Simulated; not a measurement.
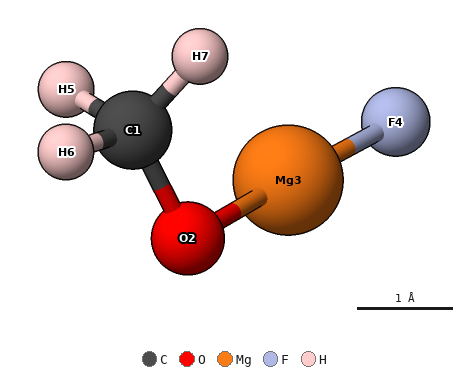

**Figure 1.** The starting structure (ball-and-stick view, seen at a tilt; atoms are numbered from 1 in the order of the input). Sticks mark near contacts. Bond lengths as drawn: C–H 1.09 to 1.16 Å, C–O 1.36 Å, F–Mg 1.95 Å and Mg–O 2.01 Å.

## CH3FMgO: geometry relaxation

CH3FMgO, SMILES C[O][Mg][F], computed with RKS PBE-D4/6-31G*.

It belongs to a series of runs on one base structure; here: end point A relaxed. Figures and captions count atoms from 1; the log counts them from 0 in places.

### Input
```yaml
crystal:
  periodic: [false, false, false]
  atoms:
    - { symbol: C, position_ang: [0.0658, 0.984, 0.1953] }
    - { symbol: O, position_ang: [-0.036, -0.019, 1.1039] }
    - { symbol: Mg, position_ang: [-0.087, -1.6735, -0.0296] }
    - { symbol: F, position_ang: [-0.0017, -3.29, -1.1183] }
    - { symbol: H, position_ang: [-0.874, 0.9794, -0.4906] }
    - { symbol: H, position_ang: [0.0325, 2.0133, 0.7228] }
    - { symbol: H, position_ang: [0.9617, 0.9379, -0.4293] }
basis:
  gaussian: { orbitals: "6-31G*" }
hamiltonian:
  xc: pbe
  dispersion: d4
relax:
  f_tol: 0.015
  max_steps: 40
```

Hardware: 1 thread of Arm Neoverse V1, 24 GiB of memory available, shared host.

Launch command:
```bash
dft run input.yaml --threads 1 --pin off --max-ram 2048MiB --backend cpu --events-out ev --progress --plain --runs-dir out
```

### What the program printed
```
The last accepted step is kept in [file] (removed where the run ends without a failure and the disk answers)
Engine: dft, aarch64-unknown-linux-gnu
Functional definition: PBE
  parameter kappa = 0.804
  parameter beta = 0.06672455060314922
  exchange = pbe_x(kappa = kappa, mu = beta*pi^2/3)
  correlation = pbe_c(beta = beta)
772 factors; their error is unknown
mean field evaluation 1: about -11274.5188 eV, gradient 7.4e1 eV
mean field evaluation 2: about -11133.0578 eV, gradient 2.2e2 eV
mean field evaluation 4: about -11283.4889 eV, gradient 3.4e1 eV
mean field evaluation 8: about -11285.4980 eV, gradient 7.6e-2 eV
mean field evaluation 16: about -11285.4407 eV, gradient 2.8e-5 eV
mean field -11285.44065182 eV, -414.7322944080 hartree, gradient 2.8e-5 eV, S^2 0.000000; 0 other end points of the search recorded, 0 dependent functions left out
the calculation of the forces begins
reference -11285.44070540 eV, -414.7322963769 hartree; 19, 19 occupied and 51, 51 virtual orbitals, 772 factors
relax step   1: F+E_penalty+E_count = -11285.52142568 eV  Δ(F+E_penalty+E_count) = +0.000e0 eV  max|allowed force component| = 3.392e0 eV/Å  Δτ_max = 0.0000 Å  (25 SCF iters, accepted)
these checks for a lower state are left out or cut short: starts, cluster_reference, orbital_swaps, neighbouring_geometries, increment
772 factors; their error is unknown
mean field -11286.02535591 eV, -414.7537818871 hartree, gradient 2.3e-5 eV, S^2 0.000000; 0 other end points of the search recorded, 0 dependent functions left out
[... from here on the field's lines of each further geometry are left out, up to the last ...]
relax step   2: F+E_penalty+E_count = -11286.10671448 eV  Δ(F+E_penalty+E_count) = -5.853e-1 eV  max|allowed force component| = 1.330e0 eV/Å  Δτ_max = 0.1334 Å  (28 SCF iters, accepted)
relax step   3: F+E_penalty+E_count = -11286.28075109 eV  Δ(F+E_penalty+E_count) = -1.740e-1 eV  max|allowed force component| = 8.412e-1 eV/Å  Δτ_max = 0.1679 Å  (34 SCF iters, accepted)
relax step   4: F+E_penalty+E_count = -11286.33415866 eV  Δ(F+E_penalty+E_count) = -5.341e-2 eV  max|allowed force component| = 3.518e-1 eV/Å  Δτ_max = 0.0954 Å  (28 SCF iters, accepted)
relax step   5: F+E_penalty+E_count = -11286.37390476 eV  Δ(F+E_penalty+E_count) = -3.975e-2 eV  max|allowed force component| = 2.488e-1 eV/Å  Δτ_max = 0.1969 Å  (33 SCF iters, accepted)
relax step   6: F+E_penalty+E_count = -11286.41270514 eV  Δ(F+E_penalty+E_count) = -3.880e-2 eV  max|allowed force component| = 1.001e-1 eV/Å  Δτ_max = 0.2000 Å  (32 SCF iters, accepted)
relax step   7: F+E_penalty+E_count = -11286.42245330 eV  Δ(F+E_penalty+E_count) = -9.748e-3 eV  max|allowed force component| = 1.439e-1 eV/Å  Δτ_max = 0.2000 Å  (33 SCF iters, accepted)
relax step   8: F+E_penalty+E_count = -11286.42481479 eV  Δ(F+E_penalty+E_count) = -2.361e-3 eV  max|allowed force component| = 7.883e-3 eV/Å  Δτ_max = 0.0558 Å  (26 SCF iters, accepted)
relax step   9: F+E_penalty+E_count = -11286.42524054 eV  Δ(F+E_penalty+E_count) = -4.258e-4 eV  max|allowed force component| = 8.640e-2 eV/Å  Δτ_max = 0.0528 Å  (27 SCF iters, accepted)
relax step  10: F+E_penalty+E_count = -11286.42539081 eV  Δ(F+E_penalty+E_count) = -1.503e-4 eV  max|allowed force component| = 5.367e-2 eV/Å  Δτ_max = 0.0156 Å  (27 SCF iters, accepted)
relax step  11: F+E_penalty+E_count = -11286.42568443 eV  Δ(F+E_penalty+E_count) = -2.936e-4 eV  max|allowed force component| = 4.320e-3 eV/Å  Δτ_max = 0.0262 Å  (28 SCF iters, accepted)
relax step  12: F+E_penalty+E_count = -11286.42581840 eV  Δ(F+E_penalty+E_count) = -1.340e-4 eV  max|allowed force component| = 3.983e-2 eV/Å  Δτ_max = 0.0506 Å  (27 SCF iters, accepted)
relax step  13: F+E_penalty+E_count = -11286.42585274 eV  Δ(F+E_penalty+E_count) = -3.434e-5 eV  max|allowed force component| = 3.932e-2 eV/Å  Δτ_max = 0.0293 Å  (28 SCF iters, accepted)
relax step  14: F+E_penalty+E_count = -11286.42590123 eV  Δ(F+E_penalty+E_count) = -4.849e-5 eV  max|allowed force component| = 2.333e-2 eV/Å  Δτ_max = 0.0027 Å  (22 SCF iters, accepted)
relax step  15: F+E_penalty+E_count = -11286.42592797 eV  Δ(F+E_penalty+E_count) = -2.673e-5 eV  max|allowed force component| = 1.668e-3 eV/Å  Δτ_max = 0.0052 Å  (22 SCF iters, accepted)
the calculation of the forces begins
reference -11286.34144130 eV, -414.7653978107 hartree; 19, 19 occupied and 51, 51 virtual orbitals, 772 factors
relax step  16: F+E_penalty+E_count = -11286.42594024 eV  Δ(F+E_penalty+E_count) = -1.228e-5 eV  max|allowed force component| = 7.688e-3 eV/Å  Δτ_max = 0.0155 Å  (27 SCF iters, accepted)
772 factors; their error is unknown
mean field evaluation 128: about -11284.3151 eV, gradient 3.2e1 eV
```

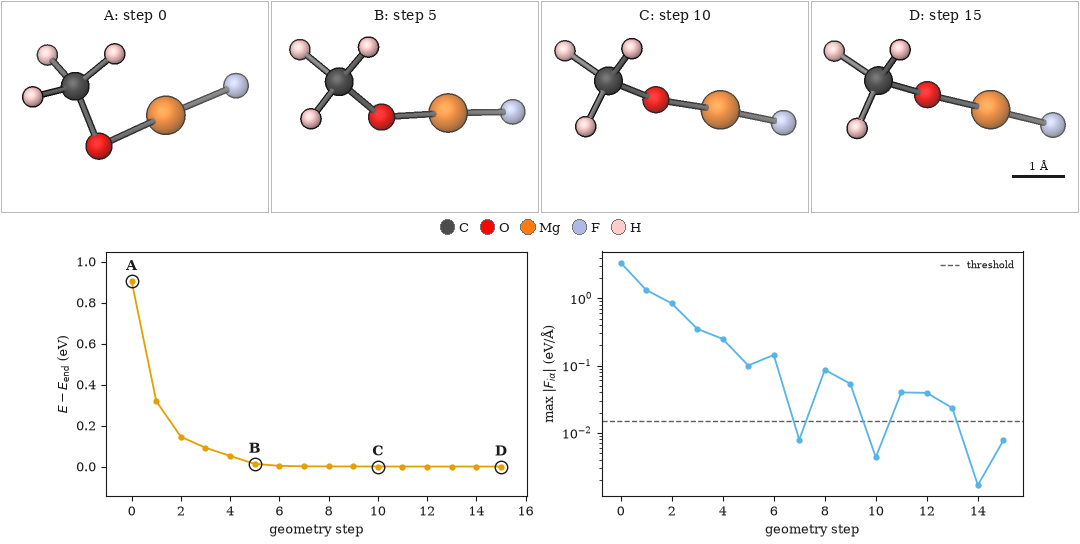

**Figure 2.** Frames of the relaxation (ball-and-stick view, seen at a tilt) above the curves, on which the letters mark them (the first geometry is step 0 here and step 1 in the log).

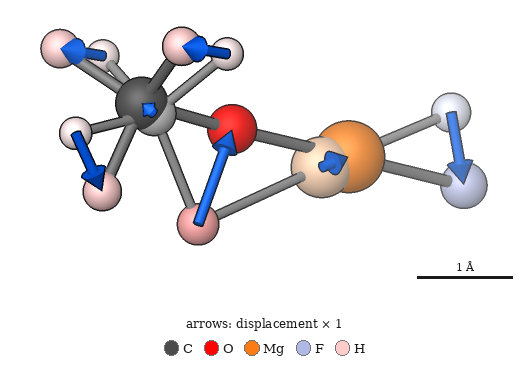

**Figure 3.** Start (faint) and end (solid) with the displacements as blue arrows, at true length (ball-and-stick view, seen at a tilt). The two geometries are laid on each other by the best rigid fit. Over 15 geometry steps the energy falls by 0.905 eV. The largest force component goes from 3.4 to 0.0077 eV/Å. O2 moves most after the best rigid fit: 1.13 Å. By element the largest moves are O 1.13 Å, F 0.80 Å, H 0.72 Å, Mg 0.37 Å, C 0.19 Å. Among the contacts that change: O2–Mg3 2.006 → 1.771 Å, Mg3–F4 1.951 → 1.752 Å, C1–H5 1.163 → 1.112 Å, C1–O2 1.357 → 1.388 Å. Among the angles that change: C1–O2–Mg3 103.5° → 178.1°, O2–Mg3–F4 176.0° → 179.6°, O2–C1–H5 109.3° → 111.9°. (Atoms are counted from 1 in the order of the input.)

```
mean field -11286.34139292 eV, -414.7653960329 hartree, gradient 1.5e-5 eV, S^2 0.000000; 1 other end points of the search recorded, 0 dependent functions left out
the calculation of the forces begins
reference -11286.34144130 eV, -414.7653978107 hartree; 19, 19 occupied and 51, 51 virtual orbitals, 772 factors
Total energy: -11286.42598862 eV, -414.7685048675 hartree
Atom 0 at     0.032230     1.157618     0.108619 Å, force    -0.002480    -0.002021     0.001765 eV/Å
Atom 1 at    -0.000263    -0.225660    -0.000915 Å, force     0.001183     0.007688    -0.000530 eV/Å
Atom 2 at    -0.031403    -1.984980    -0.198178 Å, force    -0.000004    -0.001547    -0.000195 eV/Å
Atom 3 at    -0.064409    -3.726788    -0.381362 Å, force    -0.000026     0.000578     0.000222 eV/Å
Atom 4 at    -0.847099     1.633111    -0.377634 Å, force    -0.000975    -0.001270    -0.001075 eV/Å
Atom 5 at     0.033194     1.487833     1.170042 Å, force     0.000517    -0.001309     0.000800 eV/Å
Atom 6 at     0.939049     1.590966    -0.366373 Å, force     0.001787    -0.002119    -0.000987 eV/Å
Dipole moment:     0.006960     0.279150     0.019908 e Å
```

### Trajectory as extended XYZ (Å, eV, eV/Å), 16 frames, from step=1 to step=16
```
7
Properties=species:S:1:pos:R:3:forces:R:3 step=1 energy=-11285.52143
C     0.0658    0.9840    0.1953   -1.9306   2.1858  -0.6551
O    -0.0360   -0.0190    1.1039    0.1041  -3.3919   0.4351
Mg   -0.0870   -1.6735   -0.0296    0.1877  -1.0343  -0.2531
F    -0.0017   -3.2900   -1.1183   -0.1432   2.3075   1.5184
H    -0.8740    0.9794   -0.4906    0.9761   0.5089   0.1419
H     0.0325    2.0133    0.7228    0.2130  -0.9072  -0.6652
H     0.9617    0.9379   -0.4293    0.5929   0.3312  -0.5220
7
Properties=species:S:1:pos:R:3:forces:R:3 step=2 energy=-11286.10671
C     0.0399    0.9813    0.1811   -0.5721   1.3299  -0.3906
O    -0.0129   -0.1287    1.0315   -0.0444  -1.2619  -0.6245
Mg   -0.0747   -1.7449    0.0028    0.1104  -0.5788  -0.1906
F    -0.0243   -3.2601   -1.0393   -0.0655   1.2809   0.8896
H    -0.8438    1.0830   -0.5404    0.4962  -0.1486   0.4430
H     0.0200    1.9467    0.7687    0.0123  -0.5135  -0.1514
H     0.9572    1.0547   -0.4502    0.0632  -0.1080   0.0245
7
Properties=species:S:1:pos:R:3:forces:R:3 step=3 energy=-11286.28075
C     0.0345    1.0113    0.1565    0.2155   0.1172   0.2035
O     0.0026   -0.2142    0.8880    0.0170   0.6716  -0.3993
Mg   -0.0639   -1.7930   -0.0136    0.0218   0.4431   0.4518
F    -0.0524   -3.2461   -0.9215   -0.0151  -0.8412  -0.4878
H    -0.8157    1.1388   -0.5501   -0.0909  -0.0607   0.0473
H    -0.0087    1.8827    0.8505   -0.0025  -0.2006  -0.0355
H     0.9649    1.1526   -0.4556   -0.1458  -0.1294   0.2201
7
Properties=species:S:1:pos:R:3:forces:R:3 step=4 energy=-11286.33416
C     0.0309    1.0339    0.1505    0.0383   0.3518   0.0501
O    -0.0425   -0.2109    0.8040    0.0207   0.2636  -0.0622
Mg   -0.0565   -1.8277   -0.0057    0.0083  -0.1513   0.0092
F    -0.0256   -3.3241   -0.8959   -0.0079  -0.2653  -0.0914
H    -0.8300    1.2282   -0.5292   -0.0039  -0.0386   0.0114
H     0.0277    1.8654    0.8899    0.0108  -0.0975   0.0046
H     0.9573    1.1674   -0.4594   -0.0662  -0.0627   0.0783
7
Properties=species:S:1:pos:R:3:forces:R:3 step=5 energy=-11286.37391
C     0.0229    1.0953    0.1422   -0.0886   0.0740   0.1612
O    -0.0962   -0.2192    0.6364    0.0100  -0.0631  -0.2263
Mg   -0.0437   -1.9205   -0.0303   -0.0063   0.1358  -0.0794
F     0.0014   -3.5007   -0.8132   -0.0097   0.1799   0.1794
H    -0.8397    1.3981   -0.5034    0.1325  -0.0815   0.1620
H     0.0725    1.8327    0.9846   -0.0489  -0.2488  -0.2003
H     0.9440    1.2465   -0.4620    0.0110   0.0036   0.0034
7
Properties=species:S:1:pos:R:3:forces:R:3 step=6 energy=-11286.41271
C     0.0273    1.1258    0.1334   -0.0469  -0.0723   0.0877
O    -0.0701   -0.2355    0.4451    0.0190   0.0706  -0.1001
Mg   -0.0373   -1.9344   -0.1336   -0.0022  -0.0551  -0.0355
F    -0.0214   -3.6122   -0.6487   -0.0024   0.0451   0.0439
H    -0.8390    1.4862   -0.4656    0.0335  -0.0094   0.0377
H     0.0548    1.7310    1.0648   -0.0029   0.0212  -0.0430
H     0.9469    1.3712   -0.4413    0.0018  -0.0001   0.0093
7
Properties=species:S:1:pos:R:3:forces:R:3 step=7 energy=-11286.42245
C     0.0275    1.1480    0.1277    0.0260  -0.0274  -0.1035
O    -0.0527   -0.2369    0.2459   -0.0072  -0.0941   0.0073
Mg   -0.0349   -1.9743   -0.1733    0.0005   0.1439   0.0120
F    -0.0327   -3.6907   -0.5294   -0.0022   0.0209   0.0204
H    -0.8404    1.5714   -0.4245    0.0138  -0.0074   0.0133
H     0.0494    1.6448    1.1210   -0.0041  -0.0484   0.0323
H     0.9452    1.4698   -0.4134   -0.0268   0.0125   0.0182
7
Properties=species:S:1:pos:R:3:forces:R:3 step=8 energy=-11286.42482
C     0.0288    1.1497    0.1217   -0.0020   0.0032   0.0052
O    -0.0456   -0.2367    0.1906    0.0032  -0.0001  -0.0079
Mg   -0.0329   -1.9730   -0.1875   -0.0001   0.0055  -0.0041
F    -0.0388   -3.6990   -0.4881   -0.0009  -0.0002   0.0063
H    -0.8406    1.5889   -0.4142   -0.0014  -0.0012   0.0013
H     0.0459    1.6039    1.1359   -0.0007  -0.0063  -0.0016
H     0.9444    1.4983   -0.4040    0.0018  -0.0009   0.0008
7
Properties=species:S:1:pos:R:3:forces:R:3 step=9 energy=-11286.42524
C     0.0291    1.1539    0.1186    0.0048  -0.0444   0.0323
O    -0.0393   -0.2355    0.1381    0.0030   0.0864  -0.0065
Mg   -0.0311   -1.9767   -0.2013   -0.0019  -0.0423   0.0013
F    -0.0435   -3.7119   -0.4519    0.0005   0.0305   0.0019
H    -0.8418    1.6069   -0.4036    0.0068  -0.0073   0.0078
H     0.0436    1.5732    1.1494    0.0004  -0.0196  -0.0495
H     0.9443    1.5222   -0.3951   -0.0136  -0.0032   0.0126
7
Properties=species:S:1:pos:R:3:forces:R:3 step=10 energy=-11286.42539
C     0.0298    1.1534    0.1169   -0.0063   0.0396   0.0537
O    -0.0354   -0.2334    0.1231    0.0069  -0.0144  -0.0102
Mg   -0.0308   -1.9768   -0.2031   -0.0020  -0.0437   0.0033
F    -0.0462   -3.7138   -0.4428    0.0008   0.0364   0.0015
H    -0.8431    1.6087   -0.4002    0.0136   0.0030  -0.0008
H     0.0425    1.5638    1.1515   -0.0003  -0.0167  -0.0461
H     0.9445    1.5303   -0.3912   -0.0127  -0.0042  -0.0013
7
Properties=species:S:1:pos:R:3:forces:R:3 step=11 energy=-11286.42568
C     0.0303    1.1549    0.1158   -0.0006  -0.0021  -0.0005
O    -0.0263   -0.2324    0.0986    0.0004  -0.0003  -0.0027
Mg   -0.0320   -1.9803   -0.1971    0.0001  -0.0043   0.0001
F    -0.0499   -3.7161   -0.4343   -0.0004   0.0031   0.0013
H    -0.8434    1.6134   -0.3965    0.0001   0.0012   0.0004
H     0.0400    1.5494    1.1548    0.0005   0.0001   0.0004
H     0.9426    1.5432   -0.3871   -0.0001   0.0024   0.0011
7
Properties=species:S:1:pos:R:3:forces:R:3 step=12 energy=-11286.42582
C     0.0310    1.1566    0.1126    0.0062  -0.0127  -0.0083
O    -0.0152   -0.2303    0.0493    0.0005   0.0398   0.0007
Mg   -0.0321   -1.9846   -0.1973    0.0007   0.0105   0.0006
F    -0.0559   -3.7232   -0.4085   -0.0006  -0.0039   0.0005
H    -0.8441    1.6259   -0.3873   -0.0059  -0.0116   0.0034
H     0.0370    1.5202    1.1631   -0.0001  -0.0097  -0.0040
H     0.9407    1.5675   -0.3776   -0.0009  -0.0124   0.0071
7
Properties=species:S:1:pos:R:3:forces:R:3 step=13 energy=-11286.42585
C     0.0313    1.1584    0.1106    0.0178  -0.0393  -0.0094
O    -0.0076   -0.2274    0.0211   -0.0057   0.0221   0.0025
Mg   -0.0317   -1.9854   -0.1969    0.0004   0.0254   0.0015
F    -0.0600   -3.7254   -0.3940   -0.0004  -0.0079   0.0003
H    -0.8462    1.6308   -0.3824    0.0038  -0.0031   0.0082
H     0.0349    1.5020    1.1682    0.0006   0.0001  -0.0194
H     0.9406    1.5790   -0.3724   -0.0165   0.0028   0.0162
7
Properties=species:S:1:pos:R:3:forces:R:3 step=14 energy=-11286.42590
C     0.0316    1.1577    0.1101    0.0081  -0.0094   0.0007
O    -0.0064   -0.2272    0.0188   -0.0006   0.0024   0.0002
Mg   -0.0316   -1.9855   -0.1974    0.0005   0.0233   0.0017
F    -0.0610   -3.7258   -0.3926   -0.0002  -0.0045   0.0004
H    -0.8464    1.6304   -0.3816    0.0032  -0.0025   0.0022
H     0.0347    1.5010    1.1678    0.0002  -0.0053  -0.0119
H     0.9403    1.5814   -0.3711   -0.0111  -0.0039   0.0068
7
Properties=species:S:1:pos:R:3:forces:R:3 step=15 energy=-11286.42593
C     0.0318    1.1574    0.1098   -0.0002  -0.0009  -0.0001
O    -0.0046   -0.2267    0.0140    0.0001  -0.0009  -0.0006
Mg   -0.0315   -1.9846   -0.1981    0.0001   0.0017   0.0002
F    -0.0620   -3.7256   -0.3893   -0.0001   0.0000   0.0003
H    -0.8465    1.6306   -0.3805   -0.0002   0.0001   0.0000
H     0.0343    1.4973    1.1681    0.0000  -0.0004   0.0003
H     0.9397    1.5837   -0.3697    0.0003   0.0004  -0.0001
7
Properties=species:S:1:pos:R:3:forces:R:3 step=16 energy=-11286.42594
C     0.0322    1.1576    0.1086   -0.0025  -0.0020   0.0018
O    -0.0003   -0.2257   -0.0009    0.0012   0.0077  -0.0005
Mg   -0.0314   -1.9850   -0.1982    0.0000  -0.0015  -0.0002
F    -0.0644   -3.7268   -0.3814    0.0000   0.0006   0.0002
H    -0.8471    1.6331   -0.3776   -0.0010  -0.0013  -0.0011
H     0.0332    1.4878    1.1700    0.0005  -0.0013   0.0008
H     0.9390    1.5910   -0.3664    0.0018  -0.0021  -0.0010
```

### Results in brief

```tsv
quantity	value
outcome	converged
total energy	−11286.4260 eV
mean-field energy	−11286.3414 eV
largest force (length of the vector) at the end	0.008 eV/Å
wall time	34 s
peak memory	0.15 GiB
```
